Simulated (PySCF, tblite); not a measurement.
# CH9FSeSi3: geometry, infrared bands and NMR shifts

What infrared bands and NMR shifts should CH9FSeSi3 (`C[SiH2][SiH2][Se][SiH2]F`) show?

Computed with tblite 0.8.0 and PySCF 2.14.0, with density-fitted response routines of our own, on a single molecule in the gas phase. Atoms count from 0, in the outputs and in this text.

## 1. The starting structure

15 atoms, charge 0, multiplicity 1; geometry from: force field or distance geometry start.

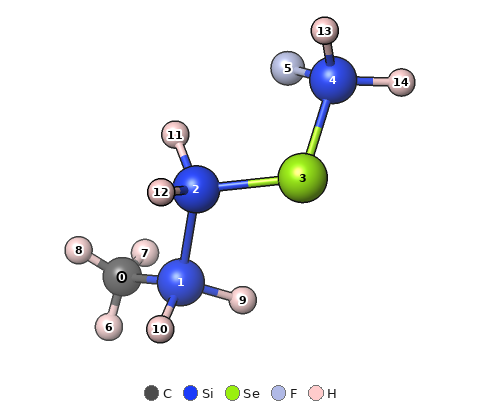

As it starts; carbon dark grey, silicon blue, selenium green, fluorine light blue, hydrogen pink, atoms numbered; sticks join atoms by distance.

## 2. Optimising the geometry with GFN2-xTB

What the job is given:

```
{"job": {"kind": "relax", "xc": "GFN2-xTB", "basis": "xTB"}, "charge": 0, "multiplicity": 1}
C     -2.889100     0.035000     0.233800
Si    -1.667800    -0.222900    -1.128700
Si     0.297500    -1.017800    -0.398800
Se     1.974100     0.067200    -1.513200
Si     3.439500     0.885800     0.059400
F      2.472800     1.305500     1.382100
H     -3.894700     0.170400    -0.256100
H     -2.620100     0.959400     0.797600
H     -2.964000    -0.786000     0.961000
H     -1.378400     1.081200    -1.743000
H     -2.198200    -1.159400    -2.124300
H      0.500600    -0.812600     1.032600
H      0.327500    -2.441300    -0.709200
H      4.462700    -0.109200     0.387500
H      4.133100     2.052800    -0.508200
```

Launch:

```
$ OMP_NUM_THREADS=1 python probes_run.py task.json out
```

This one command runs all jobs of the session in turn.

What it wrote:

```text
step      E/eV     max force
  0    -541.93773    1.923
  1    -542.07763    1.249
  2    -542.15392    0.881
  3    -542.19016    0.796
  4    -542.26389    0.557
  5    -542.28248    0.527
  6    -542.33312    0.372
  7    -542.34518    0.256
  8    -542.35625    0.206
  9    -542.36116    0.206
 10    -542.36610    0.214
 11    -542.36948    0.198
 12    -542.37182    0.121
 13    -542.37311    0.078
 14    -542.37435    0.102
 15    -542.37587    0.129
 16    -542.37728    0.103
 17    -542.37810    0.066
 18    -542.37846    0.059
 19    -542.37873    0.055
 20    -542.37917    0.068
 21    -542.37986    0.104
 22    -542.38070    0.109
 23    -542.38152    0.081
 24    -542.38222    0.065
 25    -542.38285    0.061
 26    -542.38343    0.073
 27    -542.38394    0.070
 28    -542.38434    0.059
 29    -542.38473    0.065
 30    -542.38525    0.062
 31    -542.38592    0.078
 32    -542.38661    0.075
 33    -542.38709    0.046
 34    -542.38736    0.038
 35    -542.38756    0.036
 36    -542.38779    0.036
 37    -542.38803    0.038
 38    -542.38825    0.039
 39    -542.38842    0.040
 40    -542.38858    0.044
 41    -542.38877    0.036
 42    -542.38896    0.036
 43    -542.38910    0.032
 44    -542.38920    0.035
 45    -542.38933    0.035
 46    -542.38955    0.049
 47    -542.38985    0.055
 48    -542.39013    0.035
 49    -542.39031    0.029
 50    -542.39044    0.029
 51    -542.39059    0.037
 52    -542.39078    0.038
 53    -542.39098    0.035
 54    -542.39114    0.034
 55    -542.39127    0.027
 56    -542.39136    0.021
 57    -542.39143    0.018
 58    -542.39147    0.024
 59    -542.39154    0.027
 60    -542.39164    0.037
 61    -542.39177    0.038
 62    -542.39188    0.026
 63    -542.39194    0.014
 64    -542.39196    0.016
 65    -542.39199    0.015
 66    -542.39206    0.019
 67    -542.39216    0.025
 68    -542.39227    0.026
 69    -542.39236    0.024
 70    -542.39245    0.023
 71    -542.39253    0.021
 72    -542.39258    0.019
 73    -542.39263    0.022
 74    -542.39272    0.022
 75    -542.39282    0.026
 76    -542.39290    0.018
 77    -542.39295    0.014
 78    -542.39299    0.013
 79    -542.39304    0.015
 80    -542.39314    0.026
 81    -542.39330    0.033
 82    -542.39347    0.030
 83    -542.39358    0.025
 84    -542.39365    0.036
 85    -542.39369    0.031
 86    -542.39377    0.026
 87    -542.39390    0.018
 88    -542.39402    0.015
 89    -542.39417    0.020
 90    -542.39430    0.021
 91    -542.39437    0.023
 92    -542.39442    0.017
 93    -542.39444    0.012
 94    -542.39446    0.011
 95    -542.39448    0.014
 96    -542.39452    0.025
 97    -542.39457    0.031
 98    -542.39467    0.039
 99    -542.39480    0.041
100    -542.39496    0.053
101    -542.39528    0.063
102    -542.39570    0.051
103    -542.39598    0.036
104    -542.39621    0.045
105    -542.39645    0.036
106    -542.39659    0.053
107    -542.39685    0.025
108    -542.39710    0.025
109    -542.39729    0.062
110    -542.39753    0.038
111    -542.39767    0.040
112    -542.39778    0.030
113    -542.39791    0.029
114    -542.39834    0.050
115    -542.39861    0.052
116    -542.39913    0.060
117    -542.39968    0.074
118    -542.40039    0.098
119    -542.40069    0.067
120    -542.40132    0.074
121    -542.40194    0.101
122    -542.40243    0.043
123    -542.40300    0.050
124    -542.40367    0.052
125    -542.40451    0.056
126    -542.40557    0.064
127    -542.40429    0.205
128    -542.40742    0.065
129    -542.40820    0.066
130    -542.40947    0.097
131    -542.40985    0.049
132    -542.41032    0.044
133    -542.41072    0.050
134    -542.41100    0.056
135    -542.41122    0.046
136    -542.41148    0.037
137    -542.41171    0.040
138    -542.41191    0.035
139    -542.41209    0.032
140    -542.41227    0.030
141    -542.41243    0.029
142    -542.41256    0.033
143    -542.41267    0.029
144    -542.41284    0.026
145    -542.41309    0.037
146    -542.41345    0.056
147    -542.41374    0.051
148    -542.41404    0.038
149    -542.41428    0.045
150    -542.41472    0.051
151    -542.41574    0.074
152    -542.41637    0.068
153    -542.41709    0.055
154    -542.41754    0.060
155    -542.41783    0.065
156    -542.40847    0.358
157    -542.41852    0.066
158    -542.41885    0.034
159    -542.41951    0.029
160    -542.41772    0.193
161    -542.42031    0.031
162    -542.42073    0.037
163    -542.41703    0.227
164    -542.42133    0.033
165    -542.42168    0.034
166    -542.42025    0.166
167    -542.42234    0.036
168    -542.42267    0.038
169    -542.42137    0.158
170    -542.42330    0.033
171    -542.42364    0.036
172    -542.42230    0.176
173    -542.42453    0.036
174    -542.42498    0.031
175    -542.42384    0.167
176    -542.42595    0.026
177    -542.42634    0.028
178    -542.42604    0.122
179    -542.42704    0.026
180    -542.42729    0.027
181    -542.42736    0.104
182    -542.42815    0.031
183    -542.42851    0.026
184    -542.42805    0.155
185    -542.42958    0.043
186    -542.42992    0.034
187    -542.42978    0.095
188    -542.43041    0.030
189    -542.43060    0.027
190    -542.43048    0.115
191    -542.43153    0.025
192    -542.43188    0.031
193    -542.43224    0.088
194    -542.43277    0.028
195    -542.43295    0.033
196    -542.43320    0.057
197    -542.43343    0.027
198    -542.43356    0.026
199    -542.43372    0.026
200    -542.43378    0.026
201    -542.43385    0.023
202    -542.43394    0.028
203    -542.43403    0.020
204    -542.43412    0.026
205    -542.43420    0.024
206    -542.43428    0.029
207    -542.43439    0.021
208    -542.43451    0.026
209    -542.43466    0.031
210    -542.43478    0.031
211    -542.43490    0.027
212    -542.43500    0.021
213    -542.43509    0.017
214    -542.43516    0.026
215    -542.43524    0.025
216    -542.43530    0.020
217    -542.43534    0.021
218    -542.43536    0.020
219    -542.43539    0.016
220    -542.43542    0.015
221    -542.43547    0.015
222    -542.43553    0.016
223    -542.43558    0.017
224    -542.43563    0.016
225    -542.43568    0.018
226    -542.43575    0.027
227    -542.43587    0.034
228    -542.43602    0.034
229    -542.43619    0.028
230    -542.43633    0.022
231    -542.43644    0.022
232    -542.43654    0.022
233    -542.43662    0.025
234    -542.43665    0.024
235    -542.43675    0.017
236    -542.43680    0.017
237    -542.43687    0.018
238    -542.43693    0.018
239    -542.43701    0.018
240    -542.43708    0.019
241    -542.43709    0.024
242    -542.43717    0.016
243    -542.43722    0.017
244    -542.43745    0.050
245    -542.43758    0.054
246    -542.43779    0.049
247    -542.43748    0.156
248    -542.43825    0.041
249    -542.43847    0.029
250    -542.43783    0.148
251    -542.43877    0.024
252    -542.43894    0.026
253    -542.43895    0.111
254    -542.43936    0.022
255    -542.43949    0.022
256    -542.43970    0.048
257    -542.43979    0.020
258    -542.43986    0.014
259    -542.43995    0.011
260    -542.43999    0.019
261    -542.44002    0.010
262    -542.44005    0.013
263    -542.44009    0.016
264    -542.44012    0.018
265    -542.44016    0.018
266    -542.44019    0.021
267    -542.44023    0.016
268    -542.44028    0.023
269    -542.44035    0.023
270    -542.44038    0.034
271    -542.44047    0.023
272    -542.44052    0.017
273    -542.44062    0.023
274    -542.44069    0.019
275    -542.44079    0.032
276    -542.44087    0.028
277    -542.44095    0.056
278    -542.44106    0.019
279    -542.44114    0.020
280    -542.44120    0.039
281    -542.44125    0.013
282    -542.44130    0.009
```

Hardware: 1 thread of Arm Neoverse N1, shared host.

Along the way: (not every step is listed)

| step | energy from step 0 (eV) | largest force (eV/Å) |
| --- | --- | --- |
| 0 | 0.0000 | 1.9235 |
| 1 | -0.1399 | 1.2488 |
| 2 | -0.2162 | 0.8810 |
| 3 | -0.2524 | 0.7963 |
| 4 | -0.3262 | 0.5570 |
| 5 | -0.3447 | 0.5273 |
| 6 | -0.3954 | 0.3722 |
| 7 | -0.4075 | 0.2563 |
| 8 | -0.4185 | 0.2062 |
| 34 | -0.4496 | 0.0384 |
| 60 | -0.4539 | 0.0367 |
| 86 | -0.4560 | 0.0255 |
| 112 | -0.4601 | 0.0300 |
| 138 | -0.4742 | 0.0353 |
| 164 | -0.4836 | 0.0326 |
| 190 | -0.4928 | 0.1151 |
| 216 | -0.4976 | 0.0201 |
| 242 | -0.4994 | 0.0157 |
| 268 | -0.5026 | 0.0233 |
| 277 | -0.5032 | 0.0557 |
| 278 | -0.5033 | 0.0187 |
| 279 | -0.5034 | 0.0195 |
| 280 | -0.5035 | 0.0385 |
| 281 | -0.5035 | 0.0130 |
| 282 | -0.5036 | 0.0095 |

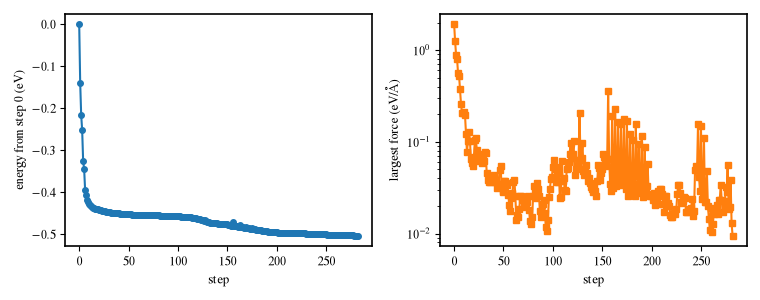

Energy and largest force along the relaxation.

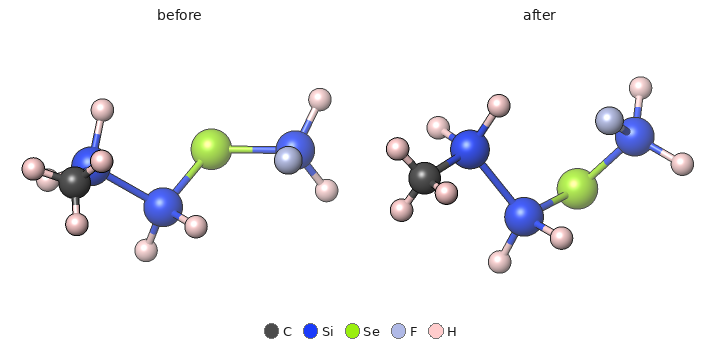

Before and after, at one scale.

Distances of close pairs at the start and the end, largest changes first:

| bond | before (Å) | after (Å) | change (Å) |
| --- | --- | --- | --- |
| Si1–Si2 | 2.242 | 2.328 | +0.086 |
| Si4–F5 | 1.691 | 1.613 | -0.078 |
| Si2–Se3 | 2.287 | 2.342 | +0.055 |
| Se3–Si4 | 2.300 | 2.248 | -0.052 |
| C0–Si1 | 1.848 | 1.899 | +0.051 |
| C0–H6 | 1.127 | 1.085 | -0.041 |
| C0–H7 | 1.116 | 1.086 | -0.030 |
| Si4–H14 | 1.471 | 1.448 | -0.024 |

The next job starts from the end point, and lists it.

## 3. Vibrational analysis with GFN2-xTB

What the job is given:

```
{"job": {"kind": "ir", "xc": "GFN2-xTB", "basis": "xTB"}, "charge": 0, "multiplicity": 1}
C     -2.893446    -0.145753     0.011310
Si    -1.241061     0.227204    -0.846063
Si     0.323953    -1.270465     0.007058
Se     2.376101    -1.052062    -1.099225
Si     3.137550     0.900855    -0.287649
F      1.878956     1.695758     0.333522
H     -3.679897     0.507883    -0.352494
H     -2.821823    -0.001761     1.085474
H     -3.211991    -1.169699    -0.161371
H     -0.888606     1.631221    -0.598188
H     -1.414221     0.074501    -2.299551
H      0.685822    -1.127189     1.421355
H      0.094925    -2.700233    -0.211681
H      4.027799     0.708113     0.841518
H      3.621525     1.729616    -1.371581
```

What it wrote:

```text
mode    cm-1     km/mol
  1      14.1      0.54
  2      19.5      4.81
  3      40.6      0.44
  4      74.1      2.62
  5      87.1      2.79
  6     133.8      0.29
  7     138.3      0.63
  8     178.9     11.34
  9     308.9     69.03
 10     318.9     25.00
 11     391.2     57.17
 12     423.6      6.30
 13     449.1      3.46
 14     484.5     68.76
 15     549.4      6.61
 16     561.4     19.73
 17     583.1     29.04
 18     620.4    694.61
 19     682.2     38.55
 20     705.6    296.40
 21     743.4    216.83
 22     747.6    214.29
 23     780.8    419.65
 24     795.9     60.27
 25     800.5    167.35
 26     820.0     72.10
 27     830.8    123.86
 28    1372.9      8.00
 29    1486.5      0.01
 30    1490.5      1.85
 31    2183.7    117.41
 32    2212.2     91.30
 33    2218.2    378.85
 34    2244.7    247.72
 35    2353.5    243.31
 36    2381.8    201.10
 37    3037.0     27.28
 38    3039.1     20.88
 39    3048.4     11.39
```

Hardware: 1 thread of Arm Neoverse N1, shared host.

Which atoms move in the most intense modes:

| cm⁻¹ | km/mol | atoms |
| --- | --- | --- |
| 620 | 694.6 | H12 30 %, H9 24 %, H10 20 %, H11 14 % |
| 706 | 296.4 | H13 46 %, H14 38 % |
| 743 | 216.8 | C0 23 %, H14 22 %, H13 21 %, Si1 15 % |
| 748 | 214.3 | H14 27 %, H13 26 %, C0 18 %, Si1 13 % |
| 781 | 419.6 | H11 30 %, H12 29 % |
| 2218 | 378.9 | H11 66 %, H9 29 % |
| 2245 | 247.7 | H12 88 % |
| 2354 | 243.3 | H13 96 % |

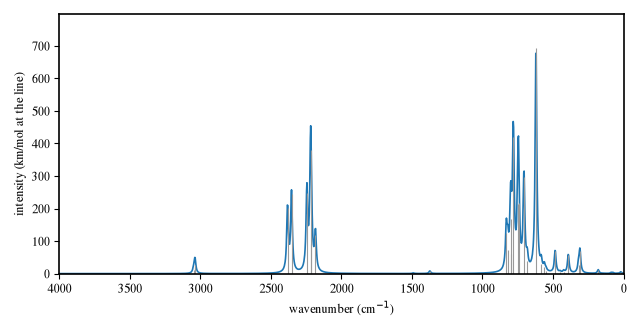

The infrared spectrum from these modes, unscaled. Lines are broadened to a width of 14 cm⁻¹ (Lorentzian).

## 4. Nuclear shieldings: PBE0/pcSseg-1

Same as in step 3 but for these lines:

```diff
@@ -1,2 +1,2 @@
-{"job": {"kind": "ir", "xc": "GFN2-xTB", "basis": "xTB"}, "charge": 0, "multiplicity": 1}
+{"job": {"kind": "nmr", "xc": "PBE0", "basis": "pcSseg-1"}, "charge": 0, "multiplicity": 1}
 C     -2.893446    -0.145753     0.011310
```

Level: GIAO PBE0/pcSseg-1 NMR shielding, non-relativistic, gas phase.

What it wrote:

```text
coarse grid: 59296 points
cycle   1  E = -3412.3240892991  dE = -8.356e-01  |g| = 8.740e-01  |ddm| = 3.570e+00
cycle   2  E = -3412.2688392491  dE =  5.525e-02  |g| = 9.303e-01  |ddm| = 1.108e+00
cycle   3  E = -3412.3973482060  dE = -1.285e-01  |g| = 2.149e-01  |ddm| = 7.534e-01
cycle   4  E = -3412.4035507791  dE = -6.203e-03  |g| = 3.835e-02  |ddm| = 1.554e-01
cycle   5  E = -3412.4038327229  dE = -2.819e-04  |g| = 1.429e-02  |ddm| = 4.693e-02
cycle   6  E = -3412.4038801033  dE = -4.738e-05  |g| = 1.482e-03  |ddm| = 1.372e-02
cycle   7  E = -3412.4038803718  dE = -2.684e-07  |g| = 3.937e-04  |ddm| = 1.787e-03
final grid: 120016 points
cycle   8  E = -3412.4038350600  dE = -4.424e-08  |g| = 4.136e-04  |ddm| = 1.508e-03
cycle   9  E = -3412.4038350520  dE =  7.939e-09  |g| = 4.755e-04  |ddm| = 9.890e-04
cycle  10  E = -3412.4038351037  dE = -5.161e-08  |g| = 6.885e-05  |ddm| = 4.950e-04
cycle  11  E = -3412.4038351044  dE = -7.640e-10  |g| = 5.237e-06  |ddm| = 6.050e-05
converged SCF energy = -3412.4038351044

GIAO shielding tensors (ppm)
atom      isotropic    diamagn.    paramagn.     s11        s22        s33       span
  0 C      195.283     252.805     -57.522    190.124    197.297    198.429      8.305
  1 Si     415.475     881.466    -465.990    389.109    397.637    459.679     70.571
  2 Si     409.227     880.825    -471.598    355.620    419.309    452.752     97.132
  3 Se    2354.075    3005.880    -651.805   1967.986   2492.083   2602.155    634.168
  4 Si     329.913     878.551    -548.638    276.175    331.701    381.864    105.689
  5 F      379.678     476.582     -96.904    338.438    369.821    430.775     92.336
  6 H       31.332      28.365       2.967     26.133     27.969     39.895     13.761
  7 H       31.628      31.449       0.179     26.705     29.762     38.416     11.711
  8 H       31.675      29.894       1.781     26.737     29.607     38.681     11.944
  9 H       27.430      30.874      -3.444     23.098     27.619     31.573      8.475
 10 H       27.575      30.305      -2.730     23.727     26.873     32.125      8.398
 11 H       26.619      30.805      -4.186     21.728     25.735     32.395     10.667
 12 H       26.964      29.831      -2.867     21.951     26.049     32.892     10.941
 13 H       25.725      27.518      -1.793     21.192     23.654     32.328     11.136
 14 H       25.835      27.451      -1.616     21.647     23.369     32.490     10.843
```

Run time: 59 s. Hardware: 1 thread of Arm Neoverse N1, shared host; peak memory 0.8 GiB.

Shifts follow as δ = σ(reference) − σ, with reference shieldings (ppm) from runs at the same level and on the same kind of geometry: ¹H TMS 31.72, ¹³C TMS 186.9, ²⁹Si TMS 349.2, ¹⁹F CFCl3 170.9, ⁷⁷Se Me2Se 1758. The references are single molecules in the gas phase, so shifts against H2O, NH3, PH3, H3PO4 or CFCl3 are not on the usual liquid scales and can be off by tens of ppm. Atoms listed in one row are averaged.

| atoms | environment | σ (ppm) | δ (ppm) |
| --- | --- | --- | --- |
| C0 | methyl carbon bonded to Si | 195.3 | -8.4 |
| H13, H14 | hydrogen on a silicon bonded to F, Se | 25.78 | 5.94 |
| H11, H12 | hydrogen on a silicon bonded to Se, Si | 26.79 | 4.93 |
| H9, H10 | hydrogen on a silicon bonded to C, Si | 27.50 | 4.21 |
| H6, H7, H8 | hydrogen on a methyl carbon bonded to Si | 31.55 | 0.17 |
| Si4 | silicon bonded to F, Se, 2 H | 329.9 | 19.2 |
| Si2 | silicon bonded to Se, Si, 2 H | 409.2 | -60.1 |
| Si1 | silicon bonded to C, Si, 2 H | 415.5 | -66.3 |
| Se3 | selenium bonded to 2 Si | 2354 | -596 |
| F5 | fluorine bonded to Si | 379.7 | -208.7 |

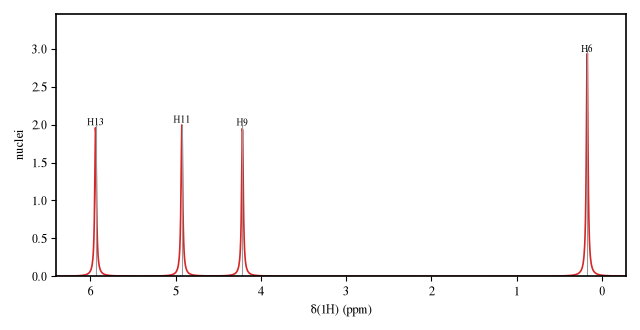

¹H lines at the computed shifts, without couplings. Lines are broadened to a width of 0.02 ppm (Lorentzian).

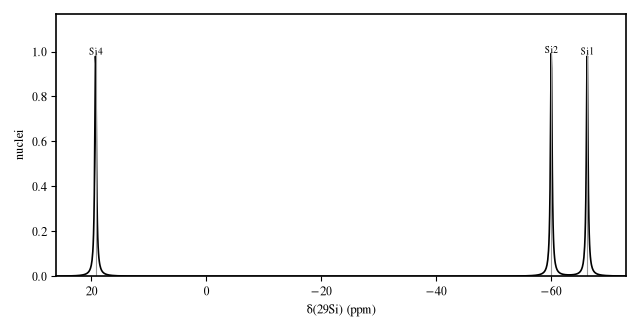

²⁹Si lines at the computed shifts, without couplings. Lines are broadened to a width of 0.34 ppm (Lorentzian).

Charges from the same density, by scheme (e):

| atoms | Mulliken | IAO | Hirshfeld | ESP fit |
| --- | --- | --- | --- | --- |
| C0 | -0.63 | -0.71 | -0.21 | -0.43 |
| Si1 | 0.35 | 0.49 | 0.26 | 0.50 |
| Si2 | 0.34 | 0.34 | 0.22 | 0.06 |
| Se3 | -0.65 | -0.37 | -0.16 | -0.33 |
| Si4 | 0.94 | 0.96 | 0.38 | 0.55 |
| F5 | -0.43 | -0.54 | -0.20 | -0.29 |

Hirshfeld charges:

C0 -0.21; Si1 0.26; Si2 0.22; Se3 -0.16; Si4 0.38; F5 -0.20; H6 0.05; H7 0.04; H8 0.04; H9 -0.07; H10 -0.07; H11 -0.07; H12 -0.07; H13 -0.07; H14 -0.07

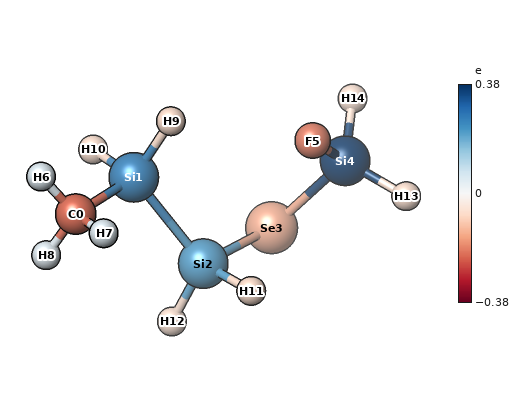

Hirshfeld charges, as colours on the atoms.

Mayer bond orders: C0–Si1 0.94, Si1–Si2 0.88, Si2–Se3 0.85, Se3–Si4 0.99, Si4–F5 0.88.

## 5. Results

```
                                                              quantity                       value
                             strongest single infrared mode (GFN2-xTB)        620 cm⁻¹, 695 km/mol
                                          zero-point energy (GFN2-xTB)               56.3 kcal/mol
                                ¹³C shifts against TMS (PBE0/pcSseg-1)                    -8.4 ppm
¹H shifts against TMS (PBE0/pcSseg-1, means over atoms taken as alike)  5.94, 4.93, 4.21, 0.17 ppm
                               ²⁹Si shifts against TMS (PBE0/pcSseg-1)      19.2, -60.1, -66.3 ppm
                             ⁷⁷Se shifts against Me2Se (PBE0/pcSseg-1)                    -596 ppm
                              ¹⁹F shifts against CFCl3 (PBE0/pcSseg-1)                  -208.7 ppm
```

**Reading.** Relaxing lowered the energy by 0.504 eV in 282 steps; the close pair that moved most is Si1–Si2, from 2.242 to 2.328 Å. No mode is imaginary among the 39: a minimum at this level. The strongest single mode, at 620 cm⁻¹, is spread over several atoms, H12, H9, H10, H11 among them. Unscaled tight-binding wavenumbers are off by several per cent, some by more. Its intensities can rank the bands wrongly. At PBE0/pcSseg-1: The widest tensor belongs to Se3: span 634 ppm, with a paramagnetic part of -652 ppm. Spin-orbit coupling is left out, which matters for shieldings and couplings at and beside the heavy atoms.
